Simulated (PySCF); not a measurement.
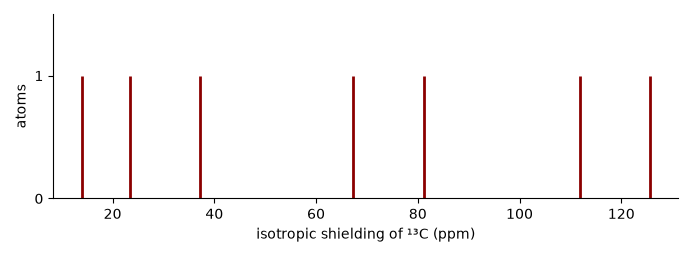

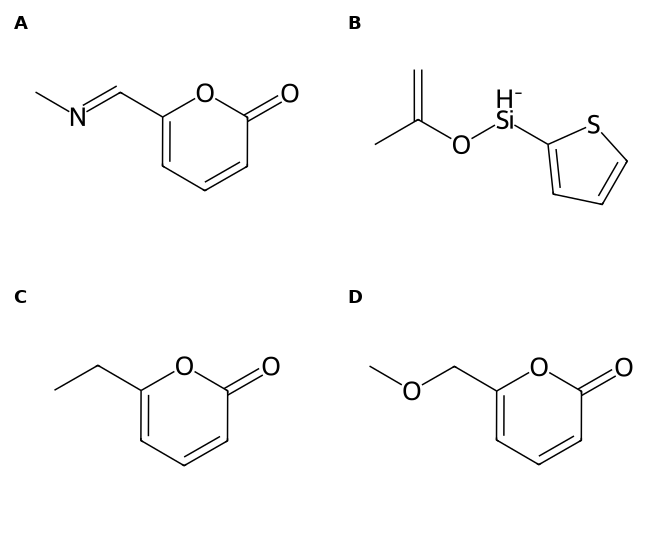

The sticks are computed shieldings of one of the molecules, for one fixed geometry (GFN2-xTB) with near-equal lines merged to their mean. Low shielding means a high chemical shift. Method: GIAO PBE0/pcSseg-1 NMR shielding, non-relativistic, gas phase (PySCF 2.14.0).

Which molecule gives this pattern?

Answer. D, `COCc1cccc(=O)o1`. Its 7 C atoms give lines at 13.9, 23.4, 37.2, 67.2, 81.2, 111.9, 125.6 ppm.

The geometry is semi-empirical. Around Si such bond lengths and angles can be off by a tenth of an ångström or more and by several degrees, and values that hang on the shape move with them.

Timing: 4 timed runs behind this (PBE0/pcSseg-1 NMR shielding; inputs of 17 to 19 atoms) took 37 to 56 s of wall time each, on one thread of AMD EPYC 7R43 or Arm Neoverse V1. The hosts were shared with other jobs, which can slow a run.
